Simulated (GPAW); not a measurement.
# 1 ML Co on Pd(111), fcc site, 3 substrate layers: which magnetic order is lowest

Wanted: the moments of 1 ML Co on Pd(111), fcc site, 3 substrate layers and the energy of each order that was tried.

Method: PBE; plane waves with GPAW's PAW setups, scalar-relativistic, in GPAW 26.7.0.

### 1. Set-up

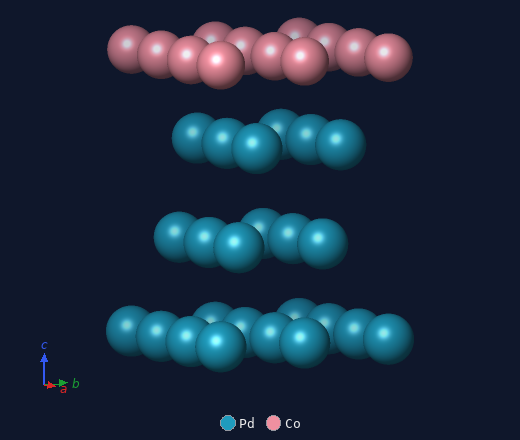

The cell as given, from the side, with the c axis up (palladium blue, cobalt pink). 3×2×1 cells are drawn. Some periodic images of atoms are drawn too.

The cell holds 4 atoms: 3 Pd and 1 Co. Its edges and angles: a = 2.753 Å, b = 2.753 Å, c = 20.586 Å, α = 90.0°, β = 90.0°, γ = 120.0°. pseudomorphic film on the substrate's lattice, hard-sphere layer spacings, unrelaxed, 14 A of vacuum. Vacuum lies along c.

### 2. Start 1: ferro +

The parallel start comes first: it fits the smallest cell, keeps the most symmetry and shows whether parallel moments form.

File order1.py:

```python
import json
import numpy as np
from ase import Atoms
from ase.parallel import paropen, parprint
from gpaw import GPAW

atoms = Atoms(['Pd', 'Pd', 'Pd', 'Co'],
    cell=[[2.752767, 0.0, 0.0],
         [-1.376383, 2.383966, 0.0],
         [0.0, 0.0, 20.586178]],
    scaled_positions=[[0.0, 0.0, 0.340034],
         [0.666667, 0.333333, 0.449215],
         [0.333333, 0.666667, 0.558396],
         [0.0, 0.0, 0.659966]],
    pbc=True,
    magmoms=[0.0, 0.0, 0.0, 2.0])
atoms.calc = GPAW(mode={'name': 'pw', 'ecut': 500},
    xc='PBE',
    kpts={'size': (14, 14, 1), 'gamma': True},
    occupations={'name': 'fermi-dirac', 'width': 0.05},
    convergence={'density': 1e-05, 'energy': 1e-05},
    maxiter=250,
    symmetry={'tolerance': 1e-4},
    txt='order1.txt')
e = atoms.get_potential_energy(force_consistent=True)
res = {'free_energy': e, 'energy_sigma0': atoms.get_potential_energy(), 'fermi_energy': atoms.calc.get_fermi_level()}
res['moments'] = atoms.get_magnetic_moments().tolist()
res['total'] = atoms.get_magnetic_moment()
parprint('site moments (muB):', np.round(res['moments'], 3))
parprint(f"total moment: {res['total']:.3f} muB")
parprint(f'free energy: {e:.6f} eV')
atoms.calc.write('order1.gpw')
with paropen('results.json', 'w') as f:
    json.dump(res, f)
```

The run is started by

```console
> OMP_NUM_THREADS=1 mpirun -n 4 gpaw python order1.py > order1.log
```

Numbers of over 12 decimals in the logs are rounded to 6 here.

Log:

```text
site moments (muB): [0.113 0.257 0.331 2.038]
total moment: 2.668 muB
free energy: -18.184052 eV

--- order1.txt ---
Input parameters:
  mode=PW(ecut=500),
  convergence={'density': 1e-05, 'energy': 1e-05},
  kpts=MonkhorstPack(size=(14, 14, 1), gamma=True),
  maxiter=250,
  occupations=Occupations(name='fermi-dirac', width=0.05),
  symmetry=Symmetry(tolerance=0.0001),
  xc=XC(name='PBE')

Diagonalizing LCAO Hamiltonian
Converting LCAO to pw mode

       Co

        Pd

           Pd

       Pd

Atoms  # Å, Bohr magnetons
|   | symbol |         x |        y |         z |    initial magnetic moments |
|---|--------|-----------|----------|-----------|-----------------------------|
| 0 |     Pd |  0.000000 | 0.000000 |  7.000000 | ( 0.0000,  0.0000,  0.0000) |
| 1 |     Pd |  1.376385 | 0.794655 |  9.247620 | ( 0.0000,  0.0000,  0.0000) |
| 2 |     Pd | -0.000001 | 1.589311 | 11.495239 | ( 0.0000,  0.0000,  0.0000) |
| 3 |     Co |  0.000000 | 0.000000 | 13.586178 | ( 0.0000,  0.0000,  2.0000) |

Unit cell  # Å
| periodic |         x |        y |         z |   lengths |     angles |
|----------|-----------|----------|-----------|-----------|------------|
|      yes |  2.752767 | 0.000000 |  0.000000 |  2.752767 |  90.000000 |
|      yes | -1.376383 | 2.383966 |  0.000000 |  2.752767 |  90.000000 |
|      yes |  0.000000 | 0.000000 | 20.586178 | 20.586178 | 119.999993 |

Number of symmetries: 6

BZ-sampling:
  Number of BZ points: 196
  Number of IBZ points: 24

  Monkhorst-Pack size: [14, 14, 1]
  Monkhorst-Pack shift: [0.035714, 0.035714, 0.0]

K-points  # in reciprocal-cell coordinates
|     |                                coordinates |     weight |
|-----|--------------------------------------------|------------|
|   0 | (  0.00000000,   0.00000000,   0.00000000) | 0.00510204 |
|   1 | (  0.07142857,   0.00000000,   0.00000000) | 0.03061224 |
|   2 | (  0.14285714,  -0.07142857,   0.00000000) | 0.03061224 |
|   3 | (  0.14285714,   0.00000000,   0.00000000) | 0.03061224 |
|   4 | (  0.21428571,  -0.07142857,   0.00000000) | 0.06122449 |
|   5 | (  0.21428571,   0.00000000,   0.00000000) | 0.03061224 |
|   6 | (  0.28571429,  -0.14285714,   0.00000000) | 0.03061224 |
|   7 | (  0.28571429,  -0.07142857,   0.00000000) | 0.06122449 |
|   8 | (  0.28571429,   0.00000000,   0.00000000) | 0.03061224 |
|   9 | (  0.35714286,  -0.14285714,   0.00000000) | 0.06122449 |
| ... |                                            |            |
|  23 | (  0.50000000,   0.50000000,   0.00000000) | 0.01530612 |

Plane wave coefficients: 3481
Cutoff: 500.0 eV

Spin-components: 2 (collinear spins)
Bands:           40
Projectors:      24
Spin-degeneracy: 1
Datatype:        complex128

Parallelization:
  kpt:    4
  domain: 1
  band:   1

Density:
  Valence electrons: 57.0
  Components: 2
  Grid points: [ 15  15 108]
  Charge: 0.0  # |e|

Potential:
  Grid points: [ 15  15 108]

species:
  Pd:
    name:    Palladium
    Z:       46.0
    valence: 16
    core:    30
    charge:  0.0  # [|e|]
    compensation charges:
      type: gauss
      rc: 0.38  # [Å]
      lmax: 2
    cutoffs:
      filter: 2.38  # [Å]
      core: 2.28  # [Å]
    projectors
    | kind |    occ | energy [eV] | rcut [Å] |
    |------|--------|-------------|----------|
    |   5s |  0.000 |      -3.315 |    1.228 |
    |   4p |  6.000 |     -51.209 |    1.360 |
    |   5p |  0.000 |      -0.314 |    1.360 |
    |   4d | 10.000 |      -4.047 |    1.228 |
    |    s |        |      23.896 |    1.228 |
    |    d |        |      23.165 |    1.228 |

    Using partial waves for Pd as LCAO basis

  Co:
    name:    Cobalt
    Z:       27.0
    valence: 9
    core:    18
    charge:  0.0  # [|e|]
    compensation charges:
      type: gauss
      rc: 0.32  # [Å]
      lmax: 2
    cutoffs:
      filter: 1.87  # [Å]
      core: 2.55  # [Å]
    projectors
    | kind |    occ | energy [eV] | rcut [Å] |
    |------|--------|-------------|----------|
    |   4s |  2.000 |      -5.469 |    1.005 |
    |   4p |  0.000 |      -1.277 |    1.058 |
    |   3d |  7.000 |      -8.205 |    1.005 |
    |    s |        |      21.742 |    1.005 |
    |    p |        |      25.934 |    1.058 |
    |    d |        |      19.007 |    1.005 |

    Using partial waves for Co as LCAO basis

Reference energy: -449585.182060  # eV

eigensolver:
  PPCG
  Converge bands: occupied
  niter=2

density mixing:
  MSR1-Mixer
  Pratt-step length: 0.05
  Maximum mixing coefficient: 0.75
  Old densities: 10
  SVD Regularization: 0.005
  Good broyden scale: 1.0
  Trust region scale: 1.0
  Backstep threshold: 4.0
  History deletion threshold: 6.0
  Fourier metric: weight=20.0, sigma=0.015

occupation numbers:
  Fermi-Dirac:
    width: 0.0500  # eV

poisson solver:
  ecut: 4000.0  # eV

xc functional:
  name: PBE with 2 nearest neighbor stencil

convergence criteria:
- Maximum integral of absolute [dens]ity change: 1e-05 electrons / valence electron
- Maximum [total energy] change in last 3 cyles: 1e-05 eV / valence electron
- Maximum integral of absolute [eigenst]ate change: 4e-08 eV^2 / valence electron
maximum number of iterations: 250

SCF iterations
|iter     |      energy | eigst |  dens |  magmom |
|---------|-------------|-------|-------|---------|
|iter:   1|       0s |  -35.065396 | +0.28 |       |  +2.0013|
|iter:   2|       2s |  -46.236917 | -0.07 | -0.65 |  +1.9056|
|iter:   3|       4s |  -22.518881 | -0.69 | -0.66 |  +1.9314|
|iter:   4|       7s |  -22.697117 | -0.79 | -0.79 |  +1.8637|
|iter:   5|       9s |  -23.784720 | -1.05 | -0.83 |  +1.7738|
|iter:   6|      11s |  -20.749224 | -1.25 | -0.89 |  +1.7987|
|iter:   7|      13s |  -23.748953 | -1.35 | -0.99 |  +1.7392|
|iter:   8|      16s |  -20.298302 | -1.41 | -0.90 |  +1.7663|
|iter:   9|      18s |  -18.754793 | -1.57 | -1.20 |  +1.7769|
|iter:  10|      20s |  -18.137653 | -1.84 | -1.38 |  +1.8215|
[... 15 iterations left out ...]
|iter:  26|      56s |  -18.157128 | -4.97 | -2.95 |  +2.6513|
|iter:  27|      58s |  -18.157176c| -5.83 | -3.65 |  +2.6668|
|iter:  28|      61s |  -18.157145c| -6.39 | -3.65 |  +2.6655|
|iter:  29|      63s |  -18.157117c| -7.07 | -4.02 |  +2.6680|
|iter:  30|      65s |  -18.157156c| -7.49c| -4.00 |  +2.6682|
|iter:  31|      68s |  -18.157136c| -7.41c| -3.95 |  +2.6678|
|iter:  32|      69s |  -18.157123c| -7.62c| -4.45 |  +2.6676|
|iter:  33|      71s |  -18.157132c| -7.93c| -4.36 |  +2.6677|
|iter:  34|      72s |  -18.157132c| -7.84c| -4.98 |  +2.6677|
|iter:  35|      73s |  -18.157132c| -8.57c| -5.18c|  +2.6677|

Converged in 35 steps
Energy contributions relative to reference atoms: (reference = -449585.182060)

Energy contributions:
  Kinetic:          -2.159098
  Coulomb:         -10.626830
  Zero:             -0.416549
  External:          0.000000
  Xc:               -4.927735
  Entropy:          -0.053840
  Spinorbit:         0.000000
  ----------------------------
  Free energy:     -18.184052
  Extrapolated:    -18.157132

dipole moment: (-7.758827, -13.429767, 0.032493)  # |e|*Ang

Total magnetic moment: (0.000000, 0.000000, 2.667743)

Local magnetic moments
|        x |        y |        z |
|----------|----------|----------|
| 0.000000 | 0.000000 | 0.112959 |  # Pd   0
| 0.000000 | 0.000000 | 0.257160 |  # Pd   1
| 0.000000 | 0.000000 | 0.330862 |  # Pd   2
| 0.000000 | 0.000000 | 2.038068 |  # Co   3

Fermi level: 1.114
Eigenvalues  # (at kpt = [0.000, 0.000, 0.000])
| band index |      eig [eV] | occ [0-1] |      eig [eV] | occ [0-1] |
|------------|---------------|-----------|---------------|-----------|
|          0 |       -49.338 |     1.000 |       -48.996 |     1.000 |
|        ... |               |           |               |           |
|         24 |        -0.723 |     1.000 |         0.209 |     1.000 |
|         25 |        -0.723 |     1.000 |         0.291 |     1.000 |
|         26 |        -0.232 |     1.000 |         0.797 |     0.998 |
|         27 |        -0.232 |     1.000 |         0.797 |     0.998 |
|         28 |         0.201 |     1.000 |         0.999 |     0.909 |
|         29 |         0.201 |     1.000 |         0.999 |     0.909 |
|         30 |         0.882 |     0.990 |         1.186 |     0.192 |
|         31 |         0.882 |     0.990 |         1.589 |     0.000 |
|         32 |         1.092 |     0.607 |         1.589 |     0.000 |
|         33 |         2.295 |     0.000 |         2.310 |     0.000 |
|         34 |         5.808 |     0.000 |         5.780 |     0.000 |
|         35 |         6.230 |     0.000 |         6.251 |     0.000 |
|         36 |         7.636 |     0.000 |         7.660 |     0.000 |
|         37 |         8.774 |     0.000 |         8.851 |     0.000 |
|         38 |        11.140 |     0.000 |        11.224 |     0.000 |
|         39 |        11.306 |     0.000 |        11.336 |     0.000 |

No gap
No difference between direct/indirect transitions
```

Elapsed: 79 s, on 4 MPI ranks of Arm Neoverse V2, shared host; peak memory 0.99 GiB; 5.3 min of CPU time.

Spin moment in the augmentation sphere by atom:

```csv
atom,spin moment in the augmentation sphere (μB)
Pd1,0.11
Pd2,0.26
Pd3,0.33
Co4,2.04
```

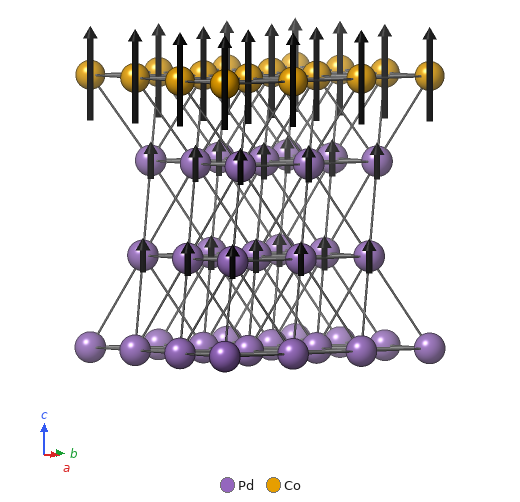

Spin moment in the augmentation sphere as arrows, the longest 2.04 μB. Up and down stand for the sign. Arrows give size and sign along the axis of quantisation, drawn up and down the page. Each arrow also spans its atom, so small moments look longer than they are. 3×3×1 cells are drawn. Some periodic images of atoms are drawn too.

Numbers from this step:

- magnetization: 2.668 μB
- final state: ferromagnetic

After 35 cycles the largest moment stands at 2.04 μB.

(Continued in part 2 of 2.)

[Logs and program files are shortened in this print: banners, set-up blocks, solver, clock and traceback lines can be left out without a mark of their own.]

[Logs are printed without paths, hosts, clocks, repeated set-up lines and the standing remarks that a program may print on its own settings, such as how far it seeks lower states.]

[Hosts, paths, dates, database ids (printed as entryN), source tags and the programs' standing remarks are cut or masked in the printed files.]

[Where a cell is said to come from a database of computed structures, the database is the Materials Project.]
